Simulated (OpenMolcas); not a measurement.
**SiH3 (silyl radical): a chain of runs**

We compute a single-point energy (ROHF/6-31G), then the energy (CASSCF(3,3)/6-31G), then a single-point energy (CASPT2(3,3)/6-31G), then a single-point energy (SC-NEVPT2(3,3)/6-31G), then the energy (MRCI(3,3)/6-31G) of SiH3 (silyl radical). 

The calculation is run with OpenMolcas 26.06.

### 1 Starting point

SiH3: 4 atoms, total charge 0, spin state doublet. SMILES: `[SiH3]`. The Si1–H4 distance was set to 2.229 Å, away from the relaxed value. At this shape a bond of the SMILES string is far longer than usual.

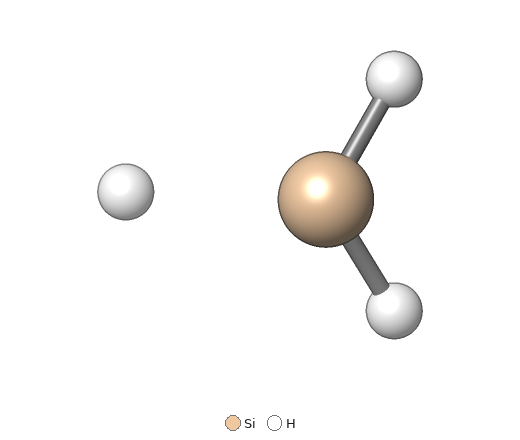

The structure, seen from a chosen angle (silicon light orange, hydrogen white).

### 2 The energy at ROHF/6-31G (run 1)

Input file step1.input:

```
* H3Si Hartree-Fock
>>> EXPORT MOLCAS_PRINT=2

&GATEWAY
 BasLib
 $CurrDir
 BasisSet
 Si.6-31G....
 Si1 0.755137 -0.421994 0.263970 angstrom
 End of Basis
 BasisSet
 H.6-31G....
 H2 1.020507 0.270206 1.551900 angstrom
 H3 0.237317 -1.796744 0.488130 angstrom
 H4 -0.628890 0.763250 -1.019990 angstrom
 End of Basis

&SEWARD

&SCF
 UHF
 Spin
 2
 Scramble
 0.25
 PrOrbitals
 1 1

&RASSCF
 FileOrb
 $Project.UnaOrb
 Spin
 2
 Nactel
 1 0 0
 Inactive
 8
 Ras2
 1
 OutOrbitals
 Canonical
 OrbListing
 Nothing
```

The basis set 6-31G is read from a file made from the Basis Set Exchange's data (not shown).

Run with:

```sh
export MOLCAS_MEM=1860
pymolcas step1.input > step1.log
```

Standard output, shortened:

```text
--- Start Module: gateway ---
[...]
--- Stop Module: gateway /rc=_RC_ALL_IS_WELL_ ---
[...]
      Basis functions           19
[...]
--- Start Module: scf ---
[...]
       Convergence after  17 Iterations
[...]
::    Total SCF energy                               -290.4920181430
[...]
      Total spin, S                                     0.5013612560
[...]
--- Stop Module: scf /rc=_RC_ALL_IS_WELL_ ---
--- Start Module: rasscf ---
[...]
      Number of active orbitals                  1
[...]
      Spin quantum number                      0.5
[...]
      Active orbitals                            1
[...]
      Number of CSFs                             1
[...]
      Number of root(s) required                 1
[...]
      Convergence after  7 iterations
[...]
      printout of CI-coefficients larger than  0.05 for root  1
      energy=    -290.491425
      conf/sym  1     Coeff  Weight
             1  u   1.00000 1.00000
      Natural orbitals and occupation numbers for root  1
      sym 1:   1.000000
      ************************************************************************************************************************
      *                                                    Final results                                                     *
[...]
::    RASSCF root number  1 Total energy:   -290.49142521
[...]
      Total electronic charge=   17.000000
      Total            charge=   -0.000000
[...]
      Dipole Moment (debye):
      Origin of the operator (angstrom)=    0.7019   -0.4057    0.2714
                   X=  1.0604E+00               Y= -8.2329E-01               Z=  8.1890E-01           Total=  1.5725E+00
      Quadrupole Moment (debye*angstrom):
[...]
--- Stop Module: rasscf /rc=_RC_ALL_IS_WELL_ ---
[...]
```

It took 1.4 s on 1 thread of Intel Xeon 6975P-C (Granite Rapids), shared host; peak memory 0.37 GiB.

### 3 A single-point energy at CASSCF(3,3)/6-31G (run 2)

Input file step2.inp:

```
* H3Si CASSCF
>>> EXPORT MOLCAS_PRINT=2

&gateway
  baslib = $CurrDir
  basisset
  Si.6-31G....
  Si1 0.755137 -0.421994 0.263970 angstrom
  End of Basis
  basisset
  H.6-31G....
  H2 1.020507 0.270206 1.551900 angstrom
  H3 0.237317 -1.796744 0.488130 angstrom
  H4 -0.628890 0.763250 -1.019990 angstrom
  End of Basis

&seward

&rasscf
  fileorb = $CurrDir/step1.RasOrb
  spin = 2
  nactel = 3 0 0
  inactive = 7
  ras2 = 3
  orblisting = Nothing
  orbappear = Compact
```

The basis set 6-31G is read from a file made from the Basis Set Exchange's data (not shown).

Run with:

```sh
export MOLCAS_MEM=1860
pymolcas step2.inp > step2.log
```

Standard output, shortened:

```text
--- Start Module: gateway ---
[...]
--- Stop Module: gateway /rc=_RC_ALL_IS_WELL_ ---
--- Start Module: seward ---
[...]
      Basis functions           19
--- Stop Module: seward /rc=_RC_ALL_IS_WELL_ ---
--- Start Module: rasscf ---
[...]
      Number of active orbitals                  3
[...]
      Spin quantum number                      0.5
[...]
      Active orbitals                            3
[...]
      Number of CSFs                             8
[...]
      Number of root(s) required                 1
[...]
      Convergence after 11 iterations
[...]
      printout of CI-coefficients larger than  0.05 for root  1
      energy=    -290.525532
      conf/sym  111     Coeff  Weight
             1  2u0   0.96606 0.93328
             5  02u   0.09086 0.00826
             7  u02  -0.07985 0.00638
             8  0u2   0.22483 0.05055
      Natural orbitals and occupation numbers for root  1
      sym 1:   1.874821   1.001781   0.123398
      ************************************************************************************************************************
      *                                                    Final results                                                     *
[...]
::    RASSCF root number  1 Total energy:   -290.52553166
[...]
      Total electronic charge=   17.000000
      Total            charge=   -0.000000
[...]
      Dipole Moment (debye):
      Origin of the operator (angstrom)=    0.7019   -0.4057    0.2714
                   X=  6.3403E-01               Y= -4.3355E-01               Z=  3.7557E-01           Total=  8.5499E-01
      Quadrupole Moment (debye*angstrom):
[...]
--- Stop Module: rasscf /rc=_RC_ALL_IS_WELL_ ---
[...]
```

It took 1.1 s on 1 thread of Intel Xeon 6975P-C (Granite Rapids), shared host; peak memory 0.37 GiB.

### 4 A single-point energy at CASPT2(3,3)/6-31G (run 3)

Input file step3.input:

```
&gateway
baslib
$CurrDir
basisset
Si.6-31G....
Si1 0.755137 -0.421994 0.263970 angstrom
End of Basis
basisset
H.6-31G....
H2 1.020507 0.270206 1.551900 angstrom
H3 0.237317 -1.796744 0.488130 angstrom
H4 -0.628890 0.763250 -1.019990 angstrom
End of Basis
&seward
&rasscf
fileorb
$CurrDir/step2.RasOrb
spin
2
nactel
3 0 0
inactive
7
ras2
3
orblisting
Nothing
orbappear
Compact
&caspt2
imaginary
0.1
frozen
5
```

The basis set 6-31G is read from a file made from the Basis Set Exchange's data (not shown).

Run with:

```sh
export MOLCAS_MEM=1860
pymolcas step3.input > step3.log
```

Standard output, shortened:

```text
--- Start Module: gateway ---
[...]
--- Stop Module: gateway /rc=_RC_ALL_IS_WELL_ ---
[...]
      Basis functions           19
[...]
--- Start Module: rasscf ---
[...]
      Number of active orbitals                  3
[...]
      Spin quantum number                      0.5
[...]
      Active orbitals                            3
[...]
      Number of CSFs                             8
[...]
      Number of root(s) required                 1
[...]
      Convergence after  4 iterations
[...]
      printout of CI-coefficients larger than  0.05 for root  1
      energy=    -290.525532
      conf/sym  111     Coeff  Weight
             1  2u0   0.96606 0.93328
             5  02u   0.09086 0.00826
             7  u02  -0.07985 0.00638
             8  0u2   0.22483 0.05055
      Natural orbitals and occupation numbers for root  1
      sym 1:   1.874822   1.001781   0.123397
      ************************************************************************************************************************
      *                                                    Final results                                                     *
[...]
::    RASSCF root number  1 Total energy:   -290.52553166
[...]
      Total electronic charge=   17.000000
      Total            charge=   -0.000000
[...]
      Dipole Moment (debye):
      Origin of the operator (angstrom)=    0.7019   -0.4057    0.2714
                   X=  6.3404E-01               Y= -4.3356E-01               Z=  3.7559E-01           Total=  8.5501E-01
      Quadrupole Moment (debye*angstrom):
[...]
--- Stop Module: rasscf /rc=_RC_ALL_IS_WELL_ ---
--- Start Module: caspt2 ---
[...]
 ###    WARNING: User changed nr of frozen orbitals.                         ###
 ###############################################################################
[...]
      E2 (Variational):          -0.0380714907
      Total energy:            -290.5636031527
[...]
      Reference weight:           0.97981
[...]
::    CASPT2 Root  1     Total energy:   -290.56360315
[...]
--- Stop Module: caspt2 /rc=_RC_ALL_IS_WELL_ ---
[...]
```

Run time: 1.1 s. Hardware: 1 thread of Intel Xeon 6975P-C (Granite Rapids), shared host; peak memory 0.37 GiB.

### 5 A single-point energy at SC-NEVPT2(3,3)/6-31G (run 4)

Input file step4.input:

```
&GATEWAY
  BasLib=$CurrDir
  BasisSet
  Si.6-31G....
  Si1 0.755137 -0.421994 0.263970 angstrom
  End of Basis
  BasisSet
  H.6-31G....
  H2 1.020507 0.270206 1.551900 angstrom
  H3 0.237317 -1.796744 0.488130 angstrom
  H4 -0.628890 0.763250 -1.019990 angstrom
  End of Basis

&SEWARD

&RASSCF
  FileOrb=$CurrDir/step2.RasOrb
  Spin=2
  Nactel=3 0 0
  Inactive=7
  Ras2=3
  OrbListing=Nothing
  OrbAppear=Compact

&CASPT2
  SC-NEVPT2
  Frozen=5
```

The basis set 6-31G is read from a file made from the Basis Set Exchange's data (not shown).

Run with:

```sh
export MOLCAS_MEM=1860
pymolcas step4.input > step4.log
```

Standard output, shortened:

```text
--- Start Module: gateway ---
[...]
--- Stop Module: gateway /rc=_RC_ALL_IS_WELL_ ---
[...]
      Basis functions           19
[...]
--- Start Module: rasscf ---
[...]
      Number of active orbitals                  3
[...]
      Spin quantum number                      0.5
[...]
      Active orbitals                            3
[...]
      Number of CSFs                             8
[...]
      Number of root(s) required                 1
[...]
      Convergence after  4 iterations
[...]
      printout of CI-coefficients larger than  0.05 for root  1
      energy=    -290.525532
      conf/sym  111     Coeff  Weight
             1  2u0   0.96606 0.93328
             5  02u   0.09086 0.00826
             7  u02  -0.07985 0.00638
             8  0u2   0.22483 0.05055
      Natural orbitals and occupation numbers for root  1
      sym 1:   1.874822   1.001781   0.123397
      ************************************************************************************************************************
      *                                                    Final results                                                     *
[...]
::    RASSCF root number  1 Total energy:   -290.52553166
[...]
      Total electronic charge=   17.000000
      Total            charge=   -0.000000
[...]
      Dipole Moment (debye):
      Origin of the operator (angstrom)=    0.7019   -0.4057    0.2714
                   X=  6.3404E-01               Y= -4.3356E-01               Z=  3.7559E-01           Total=  8.5501E-01
      Quadrupole Moment (debye*angstrom):
[...]
--- Stop Module: rasscf /rc=_RC_ALL_IS_WELL_ ---
--- Start Module: caspt2 ---
[...]
 ###    WARNING: User changed nr of frozen orbitals.                         ###
 ###############################################################################
[...]
      E2 (Variational):          -0.0376233788
[...]
      E2 (Variational):          -0.0375546851
      Total energy:            -290.5630863472
[...]
      Reference weight:           0.98008
[...]
::    SC-NEVPT2 Root  1     Total energy:   -290.56308635
[...]
--- Stop Module: caspt2 /rc=_RC_ALL_IS_WELL_ ---
[...]
```

It took 1.1 s on 1 thread of Intel Xeon 6975P-C (Granite Rapids), shared host; peak memory 0.37 GiB.

### 6 The energy at MRCI(3,3)/6-31G (run 5)

Input file step5.inp:

```
* H3Si MRCI

&GATEWAY
  BASLIB=$CurrDir
  BASISSET
  Si.6-31G....
  Si1 0.755137 -0.421994 0.263970 angstrom
  End of Basis
  BASISSET
  H.6-31G....
  H2 1.020507 0.270206 1.551900 angstrom
  H3 0.237317 -1.796744 0.488130 angstrom
  H4 -0.628890 0.763250 -1.019990 angstrom
  End of Basis

&SEWARD

&RASSCF
  FILEORB=$CurrDir/step2.RasOrb
  SPIN=2
  NACTEL=3 0 0
  INACTIVE=7
  RAS2=3
  ORBLISTING=Nothing
  ORBAPPEAR=Compact

&MOTRA
  LUMORB
  FROZEN=5

&GUGA
  ELECTRONS=7
  SPIN=2
  INACTIVE=2
  ACTIVE=3
  CIALL=1

&MRCI
  SDCI
```

The basis set 6-31G is read from a file made from the Basis Set Exchange's data (not shown).

Run with:

```sh
export MOLCAS_MEM=1860
pymolcas step5.inp > step5.log
```

Standard output, shortened:

```text
--- Start Module: gateway ---
[...]
--- Stop Module: gateway /rc=_RC_ALL_IS_WELL_ ---
[...]
      Basis functions           19
[...]
      Number of active orbitals                  3
[...]
      Spin quantum number                      0.5
[...]
      Active orbitals                            3
[...]
      Number of CSFs                             8
[...]
      Number of root(s) required                 1
[...]
      Convergence after  4 iterations
[...]
      printout of CI-coefficients larger than  0.05 for root  1
      energy=    -290.525532
      conf/sym  111     Coeff  Weight
             1  2u0   0.96606 0.93328
             5  02u   0.09086 0.00826
             7  u02  -0.07985 0.00638
             8  0u2   0.22483 0.05055
      Natural orbitals and occupation numbers for root  1
      sym 1:   1.874822   1.001781   0.123397
      ************************************************************************************************************************
      *                                                    Final results                                                     *
[...]
::    RASSCF root number  1 Total energy:   -290.52553166
[...]
      Dipole Moment (debye):
      Origin of the operator (angstrom)=    0.7019   -0.4057    0.2714
                   X=  6.3404E-01               Y= -4.3356E-01               Z=  3.7559E-01           Total=  8.5501E-01
      Quadrupole Moment (debye*angstrom):
[...]
      *** WARNING: Default frozen orbitals is overwritten by user input.
      *** Default values:   2
[...]
--- Start Module: guga ---
[...]
--- Stop Module: guga /rc=_RC_ALL_IS_WELL_ ---
--- Start Module: mrci ---
[...]
       (But an ACPF correction will be computed)
       USE THE DEFAULT ACPF G-VALUE GFAC=  0.28571428571428570
[...]
                      CI ENERGY:  -290.57805929
[...]
                ACPF CORRECTION:    -0.00158677
[...]
      Total electronic charge=   17.000000
      Total            charge=   -0.000000
[...]
     ACPF CORRECTION:     -0.00158677
[...]
  CI State   1     Total energy:   -290.57805929     QDav:     -0.00224865     QACPF:     -0.00158677
[...]
--- Stop Module: mrci /rc=_RC_ALL_IS_WELL_ ---
[...]
```

Wall time 1.2 s (1 thread of Intel Xeon 6975P-C (Granite Rapids), shared host); peak memory 0.37 GiB.

### 7 Summary of results

```
                                                   quantity          value
                            run 1, ROHF/6-31G: total energy  -290.49143 Eh
                           run 1, ROHF/6-31G: dipole moment         1.57 D
                     run 2, CASSCF(3,3)/6-31G: total energy  -290.52553 Eh
   run 2, CASSCF(3,3)/6-31G: dipole moment (CASSCF density)         0.85 D
                     run 3, CASPT2(3,3)/6-31G: total energy  -290.56360 Eh
   run 3, CASPT2(3,3)/6-31G: dipole moment (CASSCF density)         0.86 D
                  run 4, SC-NEVPT2(3,3)/6-31G: total energy  -290.56309 Eh
run 4, SC-NEVPT2(3,3)/6-31G: dipole moment (CASSCF density)         0.86 D
                       run 5, MRCI(3,3)/6-31G: total energy  -290.57806 Eh
     run 5, MRCI(3,3)/6-31G: dipole moment (CASSCF density)         0.86 D
```

In words: Mulliken charges (run 1, ROHF/6-31G) run from -0.16 on H2 to +0.45 on Si1. Mulliken charges (run 2, CASSCF(3,3)/6-31G) run from -0.16 on H2 to +0.40 on Si1.
